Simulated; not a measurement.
## Geometry relaxation, with input and output: GdN (part 1 of 3)

System: GdN (I4₁/amd, 4 atoms in the cell).
Method: DFT PBE, scalar-relativistic, plane waves, PAW, spin-polarised.

The structure was made by a generator, so it may or may not be a known phase. Figures and captions count atoms from 1; the log counts them from 0 in places.

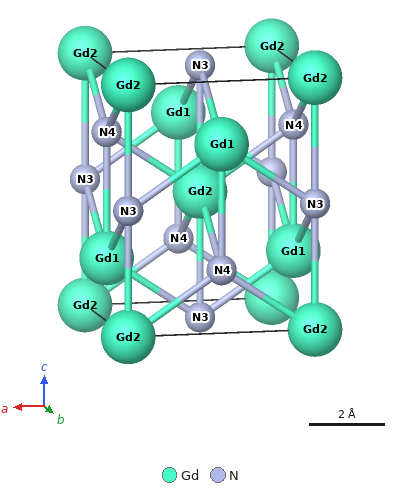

Figure 1. The starting structure (ball-and-stick view of the cell 2 times as large as that of the calculation, set on its symmetry axes, seen at an oblique angle; atoms are numbered from 1 in the order of the input). An atom can appear more than once, as a periodic image.

### Key numbers

| quantity | value |
| --- | --- |
| outcome | converged |
| space group (tolerance 0.01 Å) | I4₁/amd (141) |
| electrons treated | 46 |
| free energy | −19431.8326 eV |
| Fermi energy | 10.914 eV |
| gap on the k-point mesh | none (metallic) |
| net moment of the cell | −13.80 μB |
| integrated absolute moment | 14.68 μB |
| pressure | 0.07 GPa |
| final volume | 80.37 Å³ |
| largest force (length of the vector) at the end | under 0.001 eV/Å |
| final cell | a = 4.817 Å, b = 4.817 Å, c = 4.817 Å, α = 101.77°, β = 101.77°, γ = 126.29° |
| hardware | 1 thread of Intel Xeon @ 2.50GHz (Skylake/Cascade Lake), 189 GiB of memory available, shared host |
| wall time | 9.3 min |
| peak memory | 0.51 GiB |

### Input file
```yaml
crystal:
  lattice:
    - [-2.56190946, 2.56190946, 3.41639063]
    - [2.56190946, -2.56190946, 3.41639063]
    - [2.56190946, 2.56190946, -3.41639063]
  atoms:
    - { symbol: Gd, position: [0.75, 0.25, 0.5], spin: -7.0 }
    - { symbol: Gd, position: [0.0, 0.0, 0.0], spin: -7.0 }
    - { symbol: "N", position: [0.5, 0.5, 0.0] }
    - { symbol: "N", position: [0.25, 0.75, 0.5] }
basis:
  ecutwfc: 420
kpoints:
  mp_grid: { grid: [6, 6, 6] }
hamiltonian:
  xc: pbe
scf:
  occupations: { method: gaussian, width: 0.1 }
  lower_state_search: "off"
output:
  forces: true
  stress: true
  eigenvalues: true
  populations: true
magnetization:
  spin_polarized: true
relax:
  adjacent_minimum: "off"
  f_tol: 0.04
  max_steps: 70
  cell: { stress_tol: 0.4 }
```

Command:
```bash
dft run input.yaml --threads 1 --pin off --max-ram 2560MiB --backend cpu --events-out ev --progress --plain --runs-dir out
```

### Output
```
Gd: projections on atomic orbitals take those of the free atom [Kr 4d10] 4f7 5s2 5p6 5d1 6s2, of charge +0.00 (hamiltonian.pseudopotentials.projection_atoms); the dataset's partial waves leave at most 2.5e-4 of an orbital's norm unspanned inside its sphere
Engine: dft, x86_64-unknown-linux-gnu
Pseudopotentials: kind: paw
Pseudopotential: Gd, paw, valence charge 18, recommended cutoff 420 eV (normal), Gd.paw
Pseudopotential: N, paw, valence charge 5, recommended cutoff 420 eV (normal), N.paw
Functional definition: PBE
  parameter kappa = 0.804
  parameter beta = 0.06672455060314922
  exchange = pbe_x(kappa = kappa, mu = beta*pi^2/3)
  correlation = pbe_c(beta = beta)
Crystal: 4 atoms, lattice volume = 89.692 Å³
Basis set: ecut = 420 eV, 1771 PW (Γ), exchange–correlation on 72×72×72 points (8 copies of the dense FFT grid, shifted against one another)
Bands: 36, of which v1, the nominal top of the filled ones, is band 23 counted from 1 (22 counted from 0)
Symmetry: 16 space group operations
Space group: I41/amd (ITA 141), of the structure as read, at distance tolerance 4.5e-5 Å
Magnetic group: BNS 141.551 (UNI 1211), of the structure as read, at distance tolerance 4.5e-5 Å
k-points: 30 of 216
Non-local potential: Gd, projectors of the file, l = 0: 3, l = 1: 2, l = 2: 2, l = 3: 3
Non-local potential: N, projectors of the file, l = 0: 2, l = 1: 2, l = 2: 1
PAW form: soft (Blöchl's): semilocal exchange-correlation on the pseudo side does not see the compensation charge
PAW one-centre angular grid: Gd, 590 points (default); XC on 64 Gauss nodes
PAW one-centre angular grid: N, 110 points (default); XC on 64 Gauss nodes
Initial density: superposition of atomic densities (chi_scale 0.1, normalization cell, long waves kept (reshape's long-wave potential 0.00 eV rms))
Starting moments: Σ|m| = 14 μB on 2 of 4 sites
Initial wavefunctions: pseudopotential atomic-orbital guess
Functional: x = pbe(κ = 0.804, μ = 0.2195149727645171), c = pbe(β = 0.06672455060314922)
SCF iter   1: F=—  HF=-19434.407693 eV  |F-HF|=—  |Δ(HF+E_count)|=         —  Δρ=3.90e-1 (↑3.90e-1 ↓2.38e-1)  dr2=4.34e2  dr2_m=1.14e1  M=-6.555 μB ∫|m|=6.555 μB  β_m=0.04  ethr=3.10e-3  ⟨swp⟩=5.4  Hψ=7150  notcnv=0
Mixer restart at iter 1: flushing history
preconditioner: auto → Kerker (q_TF=auto, 2.441 Å⁻¹)  [metal: Δε(μ)=0.001 eV  Ē_g=10.115 eV  σ=0.100 eV  W_gap=0.00  n_scr=14 (ndim 8)  ℏωp=25.4 eV  f_vac=0.000  D(μ)=43.59/eV (n_scr^D=1242)]
spin=Collinear: Kerker preconditioning applied to the charge; magnetization (m = ρ↑ − ρ↓) channel mixes plain (no charge-response kernel on spin).
SCF iter   2: F=—  HF=-19423.707674 eV  |F-HF|=—  |Δ(HF+E_count)|=    1.07e1  Δρ=2.02e-1 (↑1.41e-1 ↓2.02e-1)  dr2=5.37e1  dr2_m=1.89e1  M=-13.951 μB ∫|m|=13.965 μB  β_m=0.74  ethr=3.10e-3  ⟨swp⟩=3.2  Hψ=4700  notcnv=0  defer=249
Mixer restart at iter 2: flushing history
SCF iter   3: F=—  HF=-19423.181549 eV  |F-HF|=—  |Δ(HF+E_count)|=   5.26e-1  Δρ=1.84e-1 (↑1.84e-1 ↓7.24e-2)  dr2=1.43e1  dr2_m=1.30e1  M=-14.041 μB ∫|m|=15.236 μB  β_m=0.36  ethr=3.10e-3  ⟨swp⟩=3.8  Hψ=5360  notcnv=0  defer=87
Mixer restart at iter 3: flushing history
SCF iter   4: F=—  HF=-19420.398651 eV  |F-HF|=—  |Δ(HF+E_count)|=    2.78e0  Δρ=1.26e-1 (↑1.26e-1 ↓5.11e-2)  dr2=4.82e0  dr2_m=6.38e0  M=-14.066 μB ∫|m|=15.446 μB  β_m=0.74  ethr=3.10e-3  ⟨swp⟩=3.3  Hψ=4724  notcnv=0  defer=142
Mixer restart at iter 4: flushing history
SCF iter   5: F=—  HF=-19419.726181 eV  |F-HF|=—  |Δ(HF+E_count)|=   6.72e-1  Δρ=1.14e-1 (↑1.14e-1 ↓3.44e-2)  dr2=2.34e1  dr2_m=2.09e0  M=-11.511 μB ∫|m|=12.552 μB  β_m=0.09  ethr=3.10e-3  ⟨swp⟩=3.3  Hψ=5012  notcnv=0  defer=136
Mixer restart at iter 5: flushing history
SCF iter   6: F=—  HF=-19420.638814 eV  |F-HF|=—  |Δ(HF+E_count)|=   9.13e-1  Δρ=6.47e-2 (↑6.47e-2 ↓8.54e-3)  dr2=3.77e0  dr2_m=9.13e-1  M=-13.993 μB ∫|m|=15.500 μB  β_m=0.19  ethr=3.10e-3  ⟨swp⟩=2.8  Hψ=4100  notcnv=0  defer=108
Mixer restart at iter 6: flushing history
SCF iter   7: F=—  HF=-19420.810507 eV  |F-HF|=—  |Δ(HF+E_count)|=   1.72e-1  Δρ=4.91e-2 (↑4.91e-2 ↓5.41e-3)  dr2=1.93e0  dr2_m=5.15e-1  M=-13.927 μB ∫|m|=15.440 μB  β_m=0.34  ethr=3.10e-3  ⟨swp⟩=1.7  Hψ=3074  notcnv=0  defer=146
Mixer restart at iter 7: flushing history
SCF iter   8: F=—  HF=-19421.436874 eV  |F-HF|=—  |Δ(HF+E_count)|=   6.26e-1  Δρ=1.07e-2 (↑1.07e-2 ↓8.50e-3)  dr2=1.09e-1  dr2_m=2.80e-2  M=-13.319 μB ∫|m|=14.978 μB  β_m=0.30  ethr=3.10e-3  ⟨swp⟩=1.9  Hψ=2450  notcnv=0  defer=146
SCF iter   9: F=—  HF=-19423.844960 eV  |F-HF|=—  |Δ(HF+E_count)|=    2.41e0  Δρ=3.18e-2 (↑3.18e-2 ↓4.58e-3)  dr2=1.10e0  dr2_m=1.82e-1  M=-13.814 μB ∫|m|=15.463 μB  β_m=1.00  ethr=2.37e-4  ⟨swp⟩=2.0  Hψ=3940  notcnv=0  defer=163
SCF iter  10: F=—  HF=-19424.694041 eV  |F-HF|=—  |Δ(HF+E_count)|=   8.49e-1  Δρ=1.24e-2 (↑1.24e-2 ↓1.03e-2)  dr2=5.00e-1  dr2_m=5.51e-3  M=-13.756 μB ∫|m|=15.597 μB  β_m=1.00  ethr=2.37e-4  ⟨swp⟩=2.5  Hψ=3635  notcnv=0  defer=164
SCF iter  11: F=—  HF=-19425.417539 eV  |F-HF|=—  |Δ(HF+E_count)|=   7.23e-1  Δρ=6.77e-3 (↑6.62e-3 ↓6.77e-3)  dr2=1.74e-1  dr2_m=5.54e-3  M=-13.689 μB ∫|m|=15.723 μB  β_m=0.30  ethr=2.37e-4  ⟨swp⟩=2.0  Hψ=4029  notcnv=0  defer=166
Mixer restart at iter 11: flushing history
spin-set hold released at iteration 11 (site moments contracting): the magnetisation degrees of freedom join the quasi-Newton model from the next iteration; the mixer history was flushed
SCF iter  12: F=—  HF=-19425.802438 eV  |F-HF|=—  |Δ(HF+E_count)|=   3.85e-1  Δρ=2.06e-2 (↑2.06e-2 ↓9.68e-3)  dr2=4.66e-1  dr2_m=1.33e-1  M=-13.125 μB ∫|m|=15.383 μB  β_m=0.40  ethr=2.37e-4  ⟨swp⟩=2.0  Hψ=3646  notcnv=0  defer=166
SCF iter  13: F=—  HF=-19426.236334 eV  |F-HF|=—  |Δ(HF+E_count)|=   4.34e-1  Δρ=3.07e-2 (↑3.07e-2 ↓1.28e-2)  dr2=2.28e0  dr2_m=9.62e-2  M=-13.991 μB ∫|m|=16.029 μB  β_m=0.20  ethr=2.37e-4  ⟨swp⟩=3.3  Hψ=4718  notcnv=0  defer=170  recentre
SCF iter  14: F=—  HF=-19426.056313 eV  |F-HF|=—  |Δ(HF+E_count)|=   1.80e-1  Δρ=1.43e-2 (↑1.43e-2 ↓3.60e-3)  dr2=2.78e-1  dr2_m=3.03e-2  M=-13.807 μB ∫|m|=16.013 μB  β_m=0.24  ethr=2.37e-4  ⟨swp⟩=2.8  Hψ=4360  notcnv=0  defer=156
SCF iter  15: F=—  HF=-19426.162276 eV  |F-HF|=—  |Δ(HF+E_count)|=   1.06e-1  Δρ=1.51e-2 (↑1.51e-2 ↓2.50e-3)  dr2=2.37e-1  dr2_m=4.63e-2  M=-13.799 μB ∫|m|=16.121 μB  β_m=0.62  ethr=2.37e-4  ⟨swp⟩=1.6  Hψ=3145  notcnv=0  defer=151
SCF iter  16: F=—  HF=-19426.160098 eV  |F-HF|=—  |Δ(HF+E_count)|=   2.18e-3  Δρ=9.66e-3 (↑9.66e-3 ↓1.98e-3)  dr2=8.24e-2  dr2_m=2.09e-2  M=-13.692 μB ∫|m|=16.180 μB  β_m=0.81  ethr=2.37e-4  ⟨swp⟩=1.1  Hψ=2016  notcnv=0  defer=151
SCF iter  17: F=—  HF=-19426.167506 eV  |F-HF|=—  |Δ(HF+E_count)|=   7.41e-3  Δρ=8.45e-3 (↑8.45e-3 ↓3.20e-3)  dr2=8.36e-2  dr2_m=1.65e-2  M=-13.260 μB ∫|m|=16.165 μB  β_m=0.83  ethr=1.79e-4  ⟨swp⟩=2.5  Hψ=3456  notcnv=0  defer=156
SCF iter  18: F=—  HF=-19426.171201 eV  |F-HF|=—  |Δ(HF+E_count)|=   3.70e-3  Δρ=9.01e-3 (↑9.01e-3 ↓3.37e-3)  dr2=1.18e-1  dr2_m=1.83e-2  M=-13.236 μB ∫|m|=16.333 μB  β_m=0.92  ethr=1.79e-4  ⟨swp⟩=1.3  Hψ=2237  notcnv=0  defer=153
SCF iter  19: F=—  HF=-19426.169932 eV  |F-HF|=—  |Δ(HF+E_count)|=   1.27e-3  Δρ=7.13e-3 (↑7.13e-3 ↓2.12e-3)  dr2=6.96e-2  dr2_m=9.73e-3  M=-13.234 μB ∫|m|=16.397 μB  β_m=0.73  ethr=1.79e-4  ⟨swp⟩=1.0  Hψ=2002  notcnv=0  defer=153
SCF iter  20: F=—  HF=-19426.166087 eV  |F-HF|=—  |Δ(HF+E_count)|=   3.84e-3  Δρ=1.90e-3 (↑1.90e-3 ↓6.76e-4)  dr2=2.19e-3  dr2_m=9.32e-4  M=-13.447 μB ∫|m|=16.568 μB  β_m=0.74  ethr=1.51e-4  ⟨swp⟩=1.5  Hψ=2336  notcnv=0  defer=153
SCF iter  21: F=—  HF=-19426.166044 eV  |F-HF|=—  |Δ(HF+E_count)|=   4.30e-5  Δρ=1.05e-3 (↑1.05e-3 ↓3.41e-4)  dr2=5.58e-4  dr2_m=3.17e-4  M=-13.435 μB ∫|m|=16.595 μB  β_m=0.87  ethr=4.77e-6  ⟨swp⟩=2.1  Hψ=2809  notcnv=0  defer=153
SCF iter  22: F=—  HF=-19426.166096 eV  |F-HF|=—  |Δ(HF+E_count)|=   5.19e-5  Δρ=2.97e-4 (↑2.97e-4 ↓1.06e-4)  dr2=6.52e-5  dr2_m=1.83e-5  M=-13.436 μB ∫|m|=16.576 μB  β_m=0.93  ethr=1.21e-6  ⟨swp⟩=2.2  Hψ=2852  notcnv=0  defer=153
SCF iter  23: F=—  HF=-19426.166094 eV  |F-HF|=—  |Δ(HF+E_count)|=   1.30e-6  Δρ=4.60e-5 (↑4.60e-5 ↓1.28e-5)  dr2=5.54e-6  dr2_m=3.51e-7  M=-13.429 μB ∫|m|=16.582 μB  β_m=0.97  ethr=1.42e-7  ⟨swp⟩=2.4  Hψ=3300  notcnv=0  defer=153
SCF iter  24: F=—  HF=-19426.166095 eV  |F-HF|=—  |Δ(HF+E_count)|=   4.81e-7  Δρ=5.09e-5 (↑5.09e-5 ↓1.11e-5)  dr2=2.19e-6  dr2_m=5.53e-7  M=-13.430 μB ∫|m|=16.580 μB  β_m=0.93  ethr=1.21e-8  ⟨swp⟩=2.0  Hψ=2439  notcnv=0  defer=153
SCF iter  25: F=-19426.166095 eV  HF=-19426.166095 eV  |F-HF|=9.42e-8  |Δ(HF+E_count)|=   1.06e-7  Δρ=7.80e-6 (↑7.80e-6 ↓2.49e-6)  dr2=8.59e-8  dr2_m=8.77e-9  M=-13.431 μB ∫|m|=16.580 μB  ethr=2.17e-10  ⟨swp⟩=9.8  Hψ=9555  notcnv=0
SCF 1 converged in 25 iterations: F = -19426.166095 eV  dr2 = 8.59e-8
  greatest PAW one-centre occupation: 0.999 electrons in one spin orbital (limit 2), on the Gd atom at site 1 (counted from 0), in its partial waves of l = 0
relax step   1: F+E_penalty+E_count = -19426.16609478 eV  Δ(F+E_penalty+E_count) = +0.000e0 eV  max|allowed force component| = 1.952e-18 eV/Å  Δτ_max = 0.0000 Å  P = -15.534 GPa  Ω = 89.692 Å³  (25 SCF iters, dr2 threshold 1.00e-7 eV, accepted)
Crystal: 4 atoms, lattice volume = 79.743 Å³
Basis set: ecut = 420 eV, 1551 PW (Γ), exchange–correlation on 72×72×72 points (8 copies of the dense FFT grid, shifted against one another)
Initial density: handed on by an earlier stage of this run
Starting moments: Σ|m| = 14 μB on 2 of 4 sites; this step starts from the density that it was given
Initial wavefunctions: those handed on with the density
iter 1 solved again at ethr=5.13e-4 eV; its pass at ethr=3.10e-3 eV (dr2=2.36e-1 eV) is discarded
```
